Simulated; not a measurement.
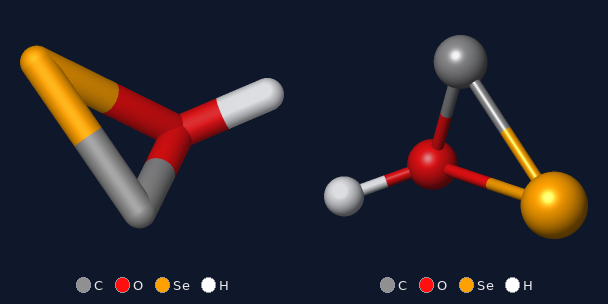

(Drawn from a calculation with the program.)

Two views of one molecule.

Charge +1, singlet.

**Count the atoms of each element.**

CHOSe⁺, 4 atoms: 1 carbon, 1 hydrogen, 1 oxygen and 1 selenium.

**How many bonds of each kind are drawn?**

1 C–O, 1 C–Se, 1 O–Se, 1 O–H. Sticks follow a distance rule.

Run time: the PBE0-D4/def2-TZVP run behind this (4 atoms in its input) took 11 s (wall time) on 2 threads of Intel Xeon Platinum 8488C. The host was shared with other jobs. The program was a development build.
